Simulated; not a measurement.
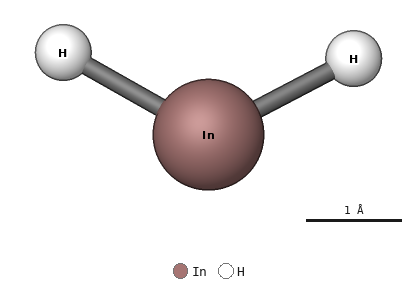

Fig. 1: The starting structure (ball-and-stick view, seen at an oblique angle). Sticks mark near contacts. Bond lengths as drawn: H–In 1.77 Å.

## InH2: molecular dynamics (part 1 of 6)

The run: molecular dynamics of InH2, multiplicity 2, SMILES [InH2]. Method and program: UKS PBE0-D4/def2-SVP.

It belongs to a series of runs on one base structure; here: dynamics from the start.

Input:
```yaml
crystal:
  periodic: [false, false, false]
  atoms:
    - { symbol: In, position_ang: [0.390227, -0.431462, 0.151976] }
    - { symbol: H, position_ang: [0.691224, 1.271398, 0.522305] }
    - { symbol: H, position_ang: [-1.09235, -0.904737, -0.687581] }
magnetization:
  spin_polarized: true
  initial_magnetization: 1
basis:
  gaussian: { orbitals: def2-SVP }
hamiltonian:
  xc: pbe0
  dispersion: d4
md:
  timestep: 0.5
  n_steps: 266
  ensemble: nvt_nose_hoover
  temperature: 700.0
  initial_velocities: maxwell_boltzmann
  seed: 553342
  nose_hoover: { tau: 50.0, chain_length: 1 }
  temperature_schedule:
    - { n_steps: 66, end_temperature: 700.0 }
    - { n_steps: 200, end_temperature: 175.0 }
```

Run on 1 thread of Arm Neoverse V1, 24 GiB of memory available, shared host.

Run as:
```bash
dft run input.yaml --threads 1 --pin off --max-ram 2048MiB --backend cpu --events-out ev --progress --plain --runs-dir out
```

The program's output:
```
Engine: dft, aarch64-unknown-linux-gnu
Functional definition: PBE0
  parameter a = 0.25
  parameter kappa = 0.804
  parameter beta = 0.06672455060314922
  exchange = (1 - a)*pbe_x(kappa = kappa, mu = beta*pi^2/3) + a*exact_x
  correlation = pbe_c(beta = beta)
478 factors; integrals over basis functions are off by at most 3.6e-4 eV
mean field evaluation 1: about -5203.9552 eV, gradient 7.5e0 eV
mean field evaluation 2: about -5204.3231 eV, gradient 4.5e0 eV
mean field evaluation 4: about -5204.4886 eV, gradient 1.5e-1 eV
mean field evaluation 8: about -5204.4891 eV, gradient 3.6e-3 eV
mean field -5204.48914166 eV, -191.2614482265 hartree, gradient 4.4e-5 eV, S^2 0.752725; 0 other end points of the search recorded, 0 dependent functions left out
the calculation of the forces begins
reference -5204.48917123 eV, -191.2614493132 hartree; 12, 11 occupied and 24, 25 virtual orbitals, 478 factors
md step     0: t =     0.00 fs  T =   700.0 K (target 700.0 K)  F+E_penalty+E_count = -5204.51115057 eV  E_kin = 0.090482 eV  conserved = -5204.42066857 eV  (23 SCF iters)
these checks for a lower state are left out or cut short: starts, cluster_reference, orbital_swaps, neighbouring_geometries, increment
478 factors; integrals over basis functions are off by at most 3.6e-4 eV
mean field evaluation 16: about -5204.4879 eV, gradient 1.5e-2 eV
mean field -5204.48787026 eV, -191.2614015035 hartree, gradient 2.2e-5 eV, S^2 0.752570; 0 other end points of the search recorded, 0 dependent functions left out
the calculation of the forces begins
reference -5204.48789984 eV, -191.2614025904 hartree; 12, 11 occupied and 24, 25 virtual orbitals, 478 factors
md step     1: t =     0.50 fs  T =   690.3 K (target 700.0 K)  F+E_penalty+E_count = -5204.50989665 eV  E_kin = 0.089227 eV  conserved = -5204.42066972 eV  (25 SCF iters, 3 dispersion substeps)
[... from here on the SCF iterations and repeated set-up lines of each step are left out, up to the last step ...]
md step     2: t =     1.00 fs  T =   661.3 K (target 700.0 K)  F+E_penalty+E_count = -5204.50613011 eV  E_kin = 0.085475 eV  conserved = -5204.42065593 eV  (24 SCF iters, 3 dispersion substeps)
md step     3: t =     1.50 fs  T =   614.9 K (target 700.0 K)  F+E_penalty+E_count = -5204.50010143 eV  E_kin = 0.079476 eV  conserved = -5204.42062684 eV  (24 SCF iters, 3 dispersion substeps)
md step     4: t =     2.00 fs  T =   554.8 K (target 700.0 K)  F+E_penalty+E_count = -5204.49229904 eV  E_kin = 0.071719 eV  conserved = -5204.42058426 eV  (24 SCF iters, 3 dispersion substeps)
md step     5: t =     2.50 fs  T =   486.6 K (target 700.0 K)  F+E_penalty+E_count = -5204.48341975 eV  E_kin = 0.062898 eV  conserved = -5204.42053193 eV  (23 SCF iters, 3 dispersion substeps)
md step     6: t =     3.00 fs  T =   416.6 K (target 700.0 K)  F+E_penalty+E_count = -5204.47430519 eV  E_kin = 0.053848 eV  conserved = -5204.42047605 eV  (24 SCF iters, 3 dispersion substeps)
md step     7: t =     3.50 fs  T =   351.6 K (target 700.0 K)  F+E_penalty+E_count = -5204.46584547 eV  E_kin = 0.045451 eV  conserved = -5204.42042406 eV  (25 SCF iters, 3 dispersion substeps)
md step     8: t =     4.00 fs  T =   298.0 K (target 700.0 K)  F+E_penalty+E_count = -5204.45886349 eV  E_kin = 0.038523 eV  conserved = -5204.42038352 eV  (25 SCF iters, 3 dispersion substeps)
md step     9: t =     4.50 fs  T =   260.7 K (target 700.0 K)  F+E_penalty+E_count = -5204.45399871 eV  E_kin = 0.033697 eV  conserved = -5204.42036070 eV  (23 SCF iters, 3 dispersion substeps)
md step    10: t =     5.00 fs  T =   242.4 K (target 700.0 K)  F+E_penalty+E_count = -5204.45161225 eV  E_kin = 0.031330 eV  conserved = -5204.42035880 eV  (20 SCF iters, 3 dispersion substeps)
md step    11: t =     5.50 fs  T =   243.4 K (target 700.0 K)  F+E_penalty+E_count = -5204.45173543 eV  E_kin = 0.031456 eV  conserved = -5204.42037781 eV  (19 SCF iters, 3 dispersion substeps)
md step    12: t =     6.00 fs  T =   261.3 K (target 700.0 K)  F+E_penalty+E_count = -5204.45407071 eV  E_kin = 0.033782 eV  conserved = -5204.42041407 eV  (23 SCF iters, 3 dispersion substeps)
md step    13: t =     6.50 fs  T =   292.0 K (target 700.0 K)  F+E_penalty+E_count = -5204.45804645 eV  E_kin = 0.037745 eV  conserved = -5204.42046119 eV  (26 SCF iters, 3 dispersion substeps)
md step    14: t =     7.00 fs  T =   329.6 K (target 700.0 K)  F+E_penalty+E_count = -5204.46291250 eV  E_kin = 0.042603 eV  conserved = -5204.42051201 eV  (26 SCF iters, 3 dispersion substeps)
md step    15: t =     7.50 fs  T =   367.9 K (target 700.0 K)  F+E_penalty+E_count = -5204.46785429 eV  E_kin = 0.047550 eV  conserved = -5204.42055910 eV  (25 SCF iters, 3 dispersion substeps)
md step    16: t =     8.00 fs  T =   401.0 K (target 700.0 K)  F+E_penalty+E_count = -5204.47210579 eV  E_kin = 0.051827 eV  conserved = -5204.42059669 eV  (26 SCF iters, 3 dispersion substeps)
md step    17: t =     8.50 fs  T =   424.0 K (target 700.0 K)  F+E_penalty+E_count = -5204.47504056 eV  E_kin = 0.054809 eV  conserved = -5204.42062135 eV  (26 SCF iters, 3 dispersion substeps)
md step    18: t =     9.00 fs  T =   433.8 K (target 700.0 K)  F+E_penalty+E_count = -5204.47623031 eV  E_kin = 0.056068 eV  conserved = -5204.42063156 eV  (26 SCF iters, 3 dispersion substeps)
md step    19: t =     9.50 fs  T =   428.6 K (target 700.0 K)  F+E_penalty+E_count = -5204.47547000 eV  E_kin = 0.055395 eV  conserved = -5204.42062802 eV  (31 SCF iters, 3 dispersion substeps)
md step    20: t =    10.00 fs  T =   408.5 K (target 700.0 K)  F+E_penalty+E_count = -5204.47277123 eV  E_kin = 0.052797 eV  conserved = -5204.42061272 eV  (25 SCF iters, 3 dispersion substeps)
md step    21: t =    10.50 fs  T =   375.0 K (target 700.0 K)  F+E_penalty+E_count = -5204.46833357 eV  E_kin = 0.048468 eV  conserved = -5204.42058853 eV  (28 SCF iters, 3 dispersion substeps)
md step    22: t =    11.00 fs  T =   330.7 K (target 700.0 K)  F+E_penalty+E_count = -5204.46250228 eV  E_kin = 0.042747 eV  conserved = -5204.42055855 eV  (28 SCF iters, 3 dispersion substeps)
md step    23: t =    11.50 fs  T =   279.1 K (target 700.0 K)  F+E_penalty+E_count = -5204.45572109 eV  E_kin = 0.036072 eV  conserved = -5204.42052601 eV  (28 SCF iters, 3 dispersion substeps)
md step    24: t =    12.00 fs  T =   223.8 K (target 700.0 K)  F+E_penalty+E_count = -5204.44848510 eV  E_kin = 0.028933 eV  conserved = -5204.42049309 eV  (28 SCF iters, 3 dispersion substeps)
md step    25: t =    12.50 fs  T =   168.9 K (target 700.0 K)  F+E_penalty+E_count = -5204.44130079 eV  E_kin = 0.021834 eV  conserved = -5204.42046192 eV  (27 SCF iters, 3 dispersion substeps)
md step    26: t =    13.00 fs  T =   118.0 K (target 700.0 K)  F+E_penalty+E_count = -5204.43465173 eV  E_kin = 0.015255 eV  conserved = -5204.42043420 eV  (27 SCF iters, 3 dispersion substeps)
md step    27: t =    13.50 fs  T =    74.5 K (target 700.0 K)  F+E_penalty+E_count = -5204.42897221 eV  E_kin = 0.009628 eV  conserved = -5204.42041136 eV  (25 SCF iters, 3 dispersion substeps)
md step    28: t =    14.00 fs  T =    41.2 K (target 700.0 K)  F+E_penalty+E_count = -5204.42462683 eV  E_kin = 0.005320 eV  conserved = -5204.42039361 eV  (25 SCF iters, 3 dispersion substeps)
md step    29: t =    14.50 fs  T =    20.2 K (target 700.0 K)  F+E_penalty+E_count = -5204.42189839 eV  E_kin = 0.002614 eV  conserved = -5204.42038175 eV  (24 SCF iters, 3 dispersion substeps)
md step    30: t =    15.00 fs  T =    13.2 K (target 700.0 K)  F+E_penalty+E_count = -5204.42097770 eV  E_kin = 0.001706 eV  conserved = -5204.42037622 eV  (21 SCF iters, 3 dispersion substeps)
md step    31: t =    15.50 fs  T =    20.8 K (target 700.0 K)  F+E_penalty+E_count = -5204.42195747 eV  E_kin = 0.002692 eV  conserved = -5204.42037691 eV  (21 SCF iters, 3 dispersion substeps)
md step    32: t =    16.00 fs  T =    43.1 K (target 700.0 K)  F+E_penalty+E_count = -5204.42482981 eV  E_kin = 0.005571 eV  conserved = -5204.42038402 eV  (22 SCF iters, 3 dispersion substeps)
md step    33: t =    16.50 fs  T =    79.2 K (target 700.0 K)  F+E_penalty+E_count = -5204.42948471 eV  E_kin = 0.010241 eV  conserved = -5204.42039751 eV  (21 SCF iters, 3 dispersion substeps)
md step    34: t =    17.00 fs  T =   127.6 K (target 700.0 K)  F+E_penalty+E_count = -5204.43571143 eV  E_kin = 0.016499 eV  conserved = -5204.42041692 eV  (25 SCF iters, 3 dispersion substeps)
md step    35: t =    17.50 fs  T =   186.0 K (target 700.0 K)  F+E_penalty+E_count = -5204.44320356 eV  E_kin = 0.024045 eV  conserved = -5204.42044195 eV  (25 SCF iters, 3 dispersion substeps)
md step    36: t =    18.00 fs  T =   251.4 K (target 700.0 K)  F+E_penalty+E_count = -5204.45156670 eV  E_kin = 0.032494 eV  conserved = -5204.42047172 eV  (27 SCF iters, 3 dispersion substeps)
md step    37: t =    18.50 fs  T =   320.1 K (target 700.0 K)  F+E_penalty+E_count = -5204.46033278 eV  E_kin = 0.041382 eV  conserved = -5204.42050466 eV  (27 SCF iters, 3 dispersion substeps)
md step    38: t =    19.00 fs  T =   388.3 K (target 700.0 K)  F+E_penalty+E_count = -5204.46898207 eV  E_kin = 0.050193 eV  conserved = -5204.42053942 eV  (27 SCF iters, 3 dispersion substeps)
md step    39: t =    19.50 fs  T =   451.7 K (target 700.0 K)  F+E_penalty+E_count = -5204.47697096 eV  E_kin = 0.058387 eV  conserved = -5204.42057330 eV  (27 SCF iters, 3 dispersion substeps)
md step    40: t =    20.00 fs  T =   506.2 K (target 700.0 K)  F+E_penalty+E_count = -5204.48377150 eV  E_kin = 0.065433 eV  conserved = -5204.42060388 eV  (26 SCF iters, 3 dispersion substeps)
md step    41: t =    20.50 fs  T =   548.2 K (target 700.0 K)  F+E_penalty+E_count = -5204.48891573 eV  E_kin = 0.070861 eV  conserved = -5204.42062760 eV  (26 SCF iters, 3 dispersion substeps)
md step    42: t =    21.00 fs  T =   574.9 K (target 700.0 K)  F+E_penalty+E_count = -5204.49204760 eV  E_kin = 0.074310 eV  conserved = -5204.42064117 eV  (26 SCF iters, 3 dispersion substeps)
md step    43: t =    21.50 fs  T =   584.7 K (target 700.0 K)  F+E_penalty+E_count = -5204.49297352 eV  E_kin = 0.075580 eV  conserved = -5204.42064169 eV  (26 SCF iters, 3 dispersion substeps)
md step    44: t =    22.00 fs  T =   577.7 K (target 700.0 K)  F+E_penalty+E_count = -5204.49170580 eV  E_kin = 0.074675 eV  conserved = -5204.42062740 eV  (26 SCF iters, 3 dispersion substeps)
md step    45: t =    22.50 fs  T =   555.7 K (target 700.0 K)  F+E_penalty+E_count = -5204.48848872 eV  E_kin = 0.071829 eV  conserved = -5204.42059828 eV  (24 SCF iters, 3 dispersion substeps)
md step    46: t =    23.00 fs  T =   522.3 K (target 700.0 K)  F+E_penalty+E_count = -5204.48379783 eV  E_kin = 0.067508 eV  conserved = -5204.42055646 eV  (24 SCF iters, 3 dispersion substeps)
md step    47: t =    23.50 fs  T =   482.5 K (target 700.0 K)  F+E_penalty+E_count = -5204.47830493 eV  E_kin = 0.062374 eV  conserved = -5204.42050621 eV  (25 SCF iters, 3 dispersion substeps)
md step    48: t =    24.00 fs  T =   442.7 K (target 700.0 K)  F+E_penalty+E_count = -5204.47280774 eV  E_kin = 0.057217 eV  conserved = -5204.42045418 eV  (24 SCF iters, 3 dispersion substeps)
md step    49: t =    24.50 fs  T =   408.9 K (target 700.0 K)  F+E_penalty+E_count = -5204.46812825 eV  E_kin = 0.052853 eV  conserved = -5204.42040794 eV  (24 SCF iters, 3 dispersion substeps)
md step    50: t =    25.00 fs  T =   386.9 K (target 700.0 K)  F+E_penalty+E_count = -5204.46499570 eV  E_kin = 0.050010 eV  conserved = -5204.42037474 eV  (23 SCF iters, 3 dispersion substeps)
md step    51: t =    25.50 fs  T =   380.7 K (target 700.0 K)  F+E_penalty+E_count = -5204.46393441 eV  E_kin = 0.049214 eV  conserved = -5204.42036004 eV  (22 SCF iters, 3 dispersion substeps)
md step    52: t =    26.00 fs  T =   392.3 K (target 700.0 K)  F+E_penalty+E_count = -5204.46517925 eV  E_kin = 0.050711 eV  conserved = -5204.42036627 eV  (23 SCF iters, 3 dispersion substeps)
md step    53: t =    26.50 fs  T =   421.0 K (target 700.0 K)  F+E_penalty+E_count = -5204.46863672 eV  E_kin = 0.054418 eV  conserved = -5204.42039233 eV  (24 SCF iters, 3 dispersion substeps)
md step    54: t =    27.00 fs  T =   463.7 K (target 700.0 K)  F+E_penalty+E_count = -5204.47390008 eV  E_kin = 0.059944 eV  conserved = -5204.42043388 eV  (26 SCF iters, 3 dispersion substeps)
md step    55: t =    27.50 fs  T =   515.6 K (target 700.0 K)  F+E_penalty+E_count = -5204.48031399 eV  E_kin = 0.066649 eV  conserved = -5204.42048435 eV  (26 SCF iters, 3 dispersion substeps)
md step    56: t =    28.00 fs  T =   570.5 K (target 700.0 K)  F+E_penalty+E_count = -5204.48707409 eV  E_kin = 0.073739 eV  conserved = -5204.42053636 eV  (24 SCF iters, 3 dispersion substeps)
md step    57: t =    28.50 fs  T =   621.9 K (target 700.0 K)  F+E_penalty+E_count = -5204.49334059 eV  E_kin = 0.080381 eV  conserved = -5204.42058294 eV  (24 SCF iters, 3 dispersion substeps)
md step    58: t =    29.00 fs  T =   663.8 K (target 700.0 K)  F+E_penalty+E_count = -5204.49834569 eV  E_kin = 0.085807 eV  conserved = -5204.42061904 eV  (25 SCF iters, 3 dispersion substeps)
md step    59: t =    29.50 fs  T =   691.6 K (target 700.0 K)  F+E_penalty+E_count = -5204.50147721 eV  E_kin = 0.089399 eV  conserved = -5204.42064137 eV  (25 SCF iters, 3 dispersion substeps)
md step    60: t =    30.00 fs  T =   702.0 K (target 700.0 K)  F+E_penalty+E_count = -5204.50233240 eV  E_kin = 0.090744 eV  conserved = -5204.42064886 eV  (25 SCF iters, 3 dispersion substeps)
md step    61: t =    30.50 fs  T =   693.6 K (target 700.0 K)  F+E_penalty+E_count = -5204.50073830 eV  E_kin = 0.089654 eV  conserved = -5204.42064230 eV  (27 SCF iters, 3 dispersion substeps)
md step    62: t =    31.00 fs  T =   666.6 K (target 700.0 K)  F+E_penalty+E_count = -5204.49674399 eV  E_kin = 0.086163 eV  conserved = -5204.42062375 eV  (27 SCF iters, 3 dispersion substeps)
md step    63: t =    31.50 fs  T =   622.8 K (target 700.0 K)  F+E_penalty+E_count = -5204.49059203 eV  E_kin = 0.080499 eV  conserved = -5204.42059629 eV  (27 SCF iters, 3 dispersion substeps)
md step    64: t =    32.00 fs  T =   565.1 K (target 700.0 K)  F+E_penalty+E_count = -5204.48267593 eV  E_kin = 0.073043 eV  conserved = -5204.42056257 eV  (28 SCF iters, 3 dispersion substeps)
md step    65: t =    32.50 fs  T =   497.3 K (target 700.0 K)  F+E_penalty+E_count = -5204.47349439 eV  E_kin = 0.064283 eV  conserved = -5204.42052564 eV  (27 SCF iters, 3 dispersion substeps)
md step    66: t =    33.00 fs  T =   423.7 K (target 700.0 K)  F+E_penalty+E_count = -5204.46360444 eV  E_kin = 0.054766 eV  conserved = -5204.42048856 eV  (28 SCF iters, 3 dispersion substeps)
md step    67: t =    33.50 fs  T =   348.6 K (target 698.7 K)  F+E_penalty+E_count = -5204.45357776 eV  E_kin = 0.045060 eV  conserved = -5204.42045314 eV  (28 SCF iters, 3 dispersion substeps)
md step    68: t =    34.00 fs  T =   276.3 K (target 696.1 K)  F+E_penalty+E_count = -5204.44396560 eV  E_kin = 0.035715 eV  conserved = -5204.42042118 eV  (28 SCF iters, 3 dispersion substeps)
md step    69: t =    34.50 fs  T =   210.7 K (target 693.4 K)  F+E_penalty+E_count = -5204.43526903 eV  E_kin = 0.027233 eV  conserved = -5204.42039414 eV  (26 SCF iters, 3 dispersion substeps)
md step    70: t =    35.00 fs  T =   155.1 K (target 690.8 K)  F+E_penalty+E_count = -5204.42791587 eV  E_kin = 0.020045 eV  conserved = -5204.42037300 eV  (25 SCF iters, 3 dispersion substeps)
md step    71: t =    35.50 fs  T =   112.1 K (target 688.2 K)  F+E_penalty+E_count = -5204.42224406 eV  E_kin = 0.014495 eV  conserved = -5204.42035842 eV  (24 SCF iters, 3 dispersion substeps)
md step    72: t =    36.00 fs  T =    83.8 K (target 685.6 K)  F+E_penalty+E_count = -5204.41848956 eV  E_kin = 0.010829 eV  conserved = -5204.42035085 eV  (21 SCF iters, 3 dispersion substeps)
md step    73: t =    36.50 fs  T =    71.1 K (target 682.9 K)  F+E_penalty+E_count = -5204.41677839 eV  E_kin = 0.009184 eV  conserved = -5204.42035053 eV  (20 SCF iters, 3 dispersion substeps)
md step    74: t =    37.00 fs  T =    74.1 K (target 680.3 K)  F+E_penalty+E_count = -5204.41712174 eV  E_kin = 0.009584 eV  conserved = -5204.42035755 eV  (22 SCF iters, 3 dispersion substeps)
md step    75: t =    37.50 fs  T =    92.3 K (target 677.7 K)  F+E_penalty+E_count = -5204.41941423 eV  E_kin = 0.011937 eV  conserved = -5204.42037177 eV  (26 SCF iters, 3 dispersion substeps)
md step    76: t =    38.00 fs  T =   124.1 K (target 675.1 K)  F+E_penalty+E_count = -5204.42343533 eV  E_kin = 0.016037 eV  conserved = -5204.42039287 eV  (26 SCF iters, 3 dispersion substeps)
md step    77: t =    38.50 fs  T =   166.8 K (target 672.4 K)  F+E_penalty+E_count = -5204.42885475 eV  E_kin = 0.021566 eV  conserved = -5204.42042021 eV  (25 SCF iters, 3 dispersion substeps)
md step    78: t =    39.00 fs  T =   217.4 K (target 669.8 K)  F+E_penalty+E_count = -5204.43524302 eV  E_kin = 0.028106 eV  conserved = -5204.42045275 eV  (27 SCF iters, 3 dispersion substeps)
md step    79: t =    39.50 fs  T =   272.0 K (target 667.2 K)  F+E_penalty+E_count = -5204.44208876 eV  E_kin = 0.035154 eV  conserved = -5204.42048894 eV  (26 SCF iters, 3 dispersion substeps)
md step    80: t =    40.00 fs  T =   326.1 K (target 664.6 K)  F+E_penalty+E_count = -5204.44882417 eV  E_kin = 0.042149 eV  conserved = -5204.42052662 eV  (27 SCF iters, 3 dispersion substeps)
md step    81: t =    40.50 fs  T =   375.2 K (target 661.9 K)  F+E_penalty+E_count = -5204.45485976 eV  E_kin = 0.048501 eV  conserved = -5204.42056276 eV  (27 SCF iters, 3 dispersion substeps)
md step    82: t =    41.00 fs  T =   415.0 K (target 659.3 K)  F+E_penalty+E_count = -5204.45962975 eV  E_kin = 0.053641 eV  conserved = -5204.42059395 eV  (27 SCF iters, 3 dispersion substeps)
md step    83: t =    41.50 fs  T =   441.5 K (target 656.7 K)  F+E_penalty+E_count = -5204.46264656 eV  E_kin = 0.057075 eV  conserved = -5204.42061725 eV  (27 SCF iters, 3 dispersion substeps)
md step    84: t =    42.00 fs  T =   452.1 K (target 654.1 K)  F+E_penalty+E_count = -5204.46355778 eV  E_kin = 0.058437 eV  conserved = -5204.42062836 eV  (27 SCF iters, 3 dispersion substeps)
md step    85: t =    42.50 fs  T =   445.3 K (target 651.4 K)  F+E_penalty+E_count = -5204.46220659 eV  E_kin = 0.057558 eV  conserved = -5204.42062407 eV  (25 SCF iters, 3 dispersion substeps)
md step    86: t =    43.00 fs  T =   421.7 K (target 648.8 K)  F+E_penalty+E_count = -5204.45868032 eV  E_kin = 0.054509 eV  conserved = -5204.42060248 eV  (25 SCF iters, 3 dispersion substeps)
md step    87: t =    43.50 fs  T =   384.0 K (target 646.2 K)  F+E_penalty+E_count = -5204.45333874 eV  E_kin = 0.049633 eV  conserved = -5204.42056372 eV  (26 SCF iters, 3 dispersion substeps)
md step    88: t =    44.00 fs  T =   336.9 K (target 643.6 K)  F+E_penalty+E_count = -5204.44681000 eV  E_kin = 0.043543 eV  conserved = -5204.42051073 eV  (25 SCF iters, 3 dispersion substeps)
md step    89: t =    44.50 fs  T =   286.8 K (target 640.9 K)  F+E_penalty+E_count = -5204.43994480 eV  E_kin = 0.037078 eV  conserved = -5204.42044889 eV  (24 SCF iters, 3 dispersion substeps)
md step    90: t =    45.00 fs  T =   241.5 K (target 638.3 K)  F+E_penalty+E_count = -5204.43372819 eV  E_kin = 0.031213 eV  conserved = -5204.42038637 eV  (25 SCF iters, 3 dispersion substeps)
md step    91: t =    45.50 fs  T =   208.4 K (target 635.7 K)  F+E_penalty+E_count = -5204.42915368 eV  E_kin = 0.026943 eV  conserved = -5204.42033245 eV  (25 SCF iters, 3 dispersion substeps)
md step    92: t =    46.00 fs  T =   194.4 K (target 633.1 K)  F+E_penalty+E_count = -5204.42707933 eV  E_kin = 0.025133 eV  conserved = -5204.42029589 eV  (23 SCF iters, 3 dispersion substeps)
md step    93: t =    46.50 fs  T =   204.1 K (target 630.4 K)  F+E_penalty+E_count = -5204.42809105 eV  E_kin = 0.026387 eV  conserved = -5204.42028313 eV  (21 SCF iters, 3 dispersion substeps)
md step    94: t =    47.00 fs  T =   239.4 K (target 627.8 K)  F+E_penalty+E_count = -5204.43240158 eV  E_kin = 0.030942 eV  conserved = -5204.42029694 eV  (19 SCF iters, 3 dispersion substeps)
md step    95: t =    47.50 fs  T =   298.8 K (target 625.2 K)  F+E_penalty+E_count = -5204.43980678 eV  E_kin = 0.038627 eV  conserved = -5204.42033519 eV  (23 SCF iters, 3 dispersion substeps)
md step    96: t =    48.00 fs  T =   378.1 K (target 622.6 K)  F+E_penalty+E_count = -5204.44971123 eV  E_kin = 0.048879 eV  conserved = -5204.42039206 eV  (26 SCF iters, 3 dispersion substeps)
md step    97: t =    48.50 fs  T =   470.6 K (target 619.9 K)  F+E_penalty+E_count = -5204.46121434 eV  E_kin = 0.060826 eV  conserved = -5204.42045895 eV  (25 SCF iters, 3 dispersion substeps)
md step    98: t =    49.00 fs  T =   567.9 K (target 617.3 K)  F+E_penalty+E_count = -5204.47324041 eV  E_kin = 0.073413 eV  conserved = -5204.42052666 eV  (25 SCF iters, 3 dispersion substeps)
md step    99: t =    49.50 fs  T =   661.8 K (target 614.7 K)  F+E_penalty+E_count = -5204.48468286 eV  E_kin = 0.085542 eV  conserved = -5204.42058640 eV  (25 SCF iters, 3 dispersion substeps)
```

Timing: the PBE0-D4/def2-SVP dynamics run behind this (3 atoms in its input) needed 4.9 min on one thread of Arm Neoverse V1. The machine was shared, so the time is rough. The program was a development build.
